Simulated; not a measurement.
CH₃BrCuGa

Input file:

```
crystal:
  periodic: [false, false, false]
  atoms:
    - {symbol: C, position_ang: [0.368666, -2.443791, 0.992315]}
    - {symbol: Br, position_ang: [0.811910, 1.198753, 3.070997]}
    - {symbol: Cu, position_ang: [0.720824, -0.906228, 2.051739]}
    - {symbol: Ga, position_ang: [-0.817271, 0.623601, 1.023859]}
    - {symbol: H, position_ang: [1.049894, -3.223145, 1.386973]}
    - {symbol: H, position_ang: [-0.663867, -2.820632, 1.084124]}
    - {symbol: H, position_ang: [0.594622, -2.310161, -0.078929]}
basis:
  gaussian: {orbitals: def2-TZVPD}
hamiltonian: {xc: pbe0}
output: {forces: true, orbitals: {seedname: orbitals}}
```

Launched as:

```sh
dft run input.yaml --threads 2 --pin off --max-ram 4350MiB --events-out events.jsonl --progress --plain --runs-dir runs
```

Geometry: r2SCAN-D4/def2-SVP.

These are results of isolated molecule in a Gaussian basis; Kohn-Sham density functional theory, functional PBE0, not measurements.

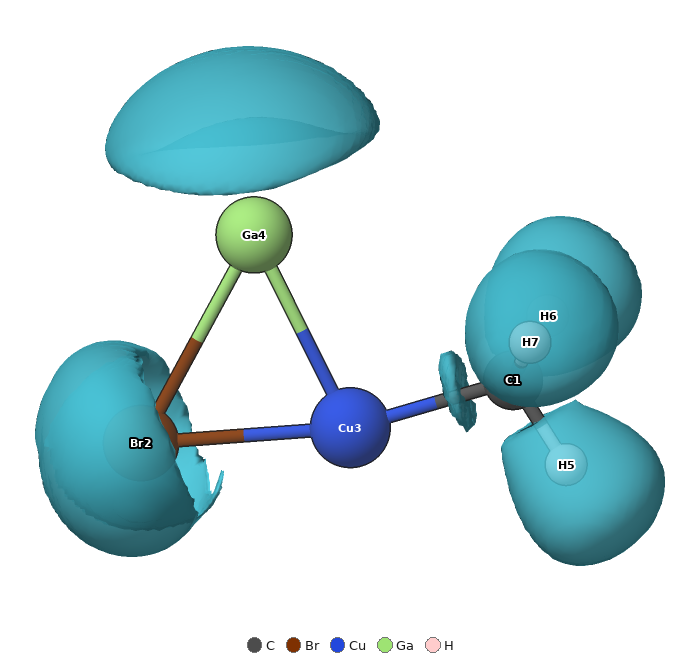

Figure 1. Isosurface of the electron localisation function at 0.8 (cyan), seen at a tilt. Core shells and regions of very low density are left out.

Q: Identify the bonds, lone pairs and shells in this picture.

A: The ELF exceeds this value in three regions around hydrogen nuclei, one lobe of the valence shell of C pointing towards Cu (polar bonds), one lobe on Ga, pointing away from the bonds (lone pairs) and one region wrapped around Br (its valence shell). Along the contacts the grid gives the following. C–Cu (1.90 Å): the ELF peaks at about 0.90 in the valence shell of C, 0.7 Å from its nucleus, and is about 0.40 at the midpoint. Cu–Br (2.34 Å): the ELF peaks at about 0.75 in the valence shell of Br, 1.0 Å from its nucleus, and is about 0.50 at the midpoint.

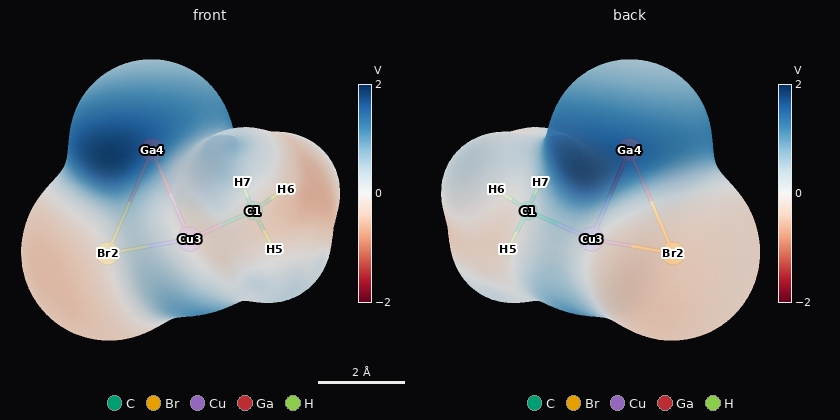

Figure 2. The molecular electrostatic potential painted on the density surface at 0.002 e/bohr³, seen from the front and from behind; red is negative and blue positive.

Q: Which sites attract a positive test charge, and which a negative one?

A: A positive charge is drawn to the negative regions and a negative charge to the positive ones. The most negative region (about −0.6 V, or −14 kcal/mol for a unit charge) lies over C1, the most positive (about +1.9 V, or +44 kcal/mol for a unit charge) over Ga4.

Q: What dipole moment does the calculation give?

A: Its dipole moment is 1.63 D.

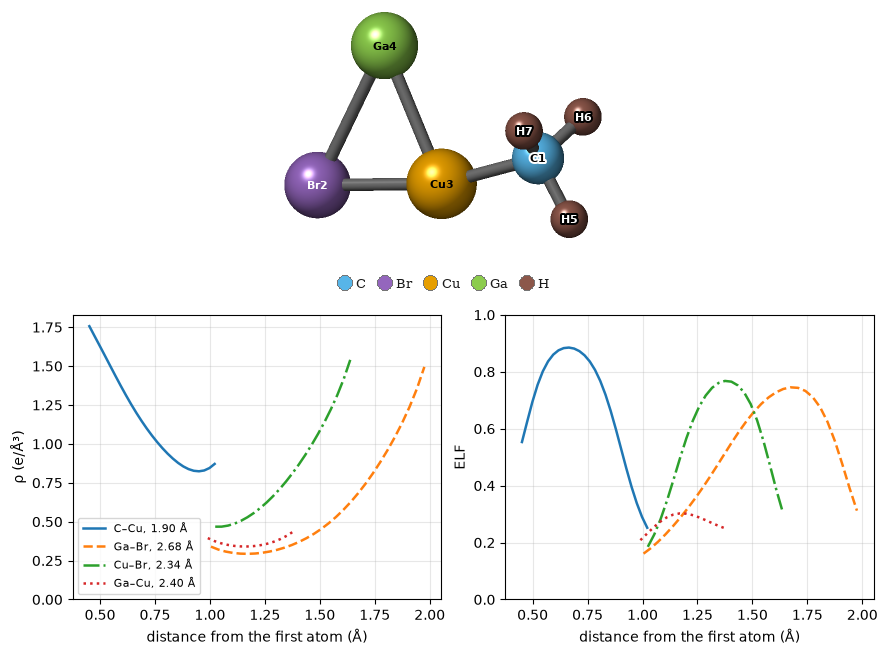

Figure 3. Electron density and electron localisation function along straight lines between neighbouring atoms. The curves leave out the atomic cores. The structure is drawn too.

Q: Compare the contacts.

A: C–Cu (1.90 Å): the density is about 0.82 e/Å³ at the midpoint; the ELF peaks at about 0.90 in the valence shell of C, 0.7 Å from its nucleus, and is about 0.40 at the midpoint.
Ga–Br (2.68 Å): ρ is about 0.33 e/Å³ halfway, with its minimum of 0.29 e/Å³ about 1.2 Å from Ga; the ELF peaks at about 0.75 in the valence shell of Br, 1.0 Å from its nucleus, and is about 0.45 at the midpoint.
Cu–Br (2.34 Å): ρ is about 0.53 e/Å³ halfway; the ELF peaks at about 0.75 in the valence shell of Br, 1.0 Å from its nucleus, and is about 0.50 at the midpoint.
Ga–Cu (2.40 Å): ρ at the midpoint is about 0.34 e/Å³; the ELF is about 0.30 at the midpoint.

Time and hardware: the run behind this (7 atoms in its input) took 19 s of wall time on 2 threads of Arm Neoverse V1. The host was shared, and the program was a development build.
